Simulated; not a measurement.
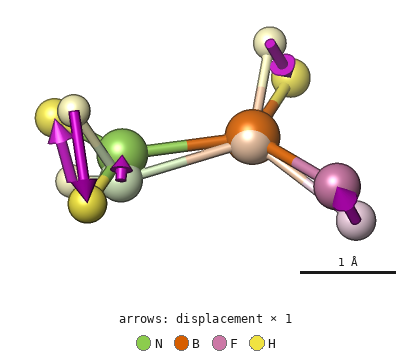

A relaxation of BNH$_{3}$F (coarse preliminary run). The starting structure is drawn faded, the final one solid; purple arrows show the displacements, at their true length. The two geometries are superimposed by the best rigid fit.

Style: ball-and-stick. Shown at a tilt.

Method: RKS PBE-D4/def2-SVP.

The input:
```yaml
crystal:
  periodic: [false, false, false]
  atoms:
    - {symbol: N, position_ang: [-0.671600, 0.194500, -0.463500]}
    - {symbol: B, position_ang: [0.372400, -0.096400, 0.522800]}
    - {symbol: F, position_ang: [0.163300, 0.220300, 1.908300]}
    - {symbol: H, position_ang: [-0.906300, -0.642900, -0.954100]}
    - {symbol: H, position_ang: [-0.291700, 0.852100, -1.217500]}
    - {symbol: H, position_ang: [1.375900, -0.591600, 0.157800]}
basis:
  gaussian: {orbitals: def2-SVP}
hamiltonian: {xc: pbe, dispersion: d4}
relax: {f_tol: 0.03, max_steps: 250}
```

Launched with:
```bash
dft run in.yaml --threads 2 --pin off --events-out ev --progress --plain --max-ram 4352MiB
```

> Atoms of which element are displaced furthest, and by how much?

Hydrogen: up to 0.99 Å, against 0.58 Å for fluorine.

> What did the optimiser do to the structure, and how much energy did it gain?

The atom that moves furthest after the best rigid fit is H5 (0.99 Å). By element the largest moves are H 0.99 Å, F 0.58 Å, N 0.29 Å, B 0.07 Å. Among the contacts that change: B2–F3 1.437 → 1.348 Å, N1–B2 1.465 → 1.401 Å, N1–H5 1.070 → 1.021 Å, B2–H6 1.177 → 1.218 Å. Among the angles between lasting bonds that change: B2–N1–H4 109.4° → 122.4°, B2–N1–H5 110.1° → 123.1°, H4–N1–H5 104.6° → 114.5°. Over 9 geometry steps the energy falls by 30.1 kcal/mol. Largest force component: 3.1 eV/Å at the start, 0.03 eV/Å at the end.

The run behind this (6 atoms in its input) took 8.5 s of wall time on 2 threads (processor not recorded). The program was a development build.
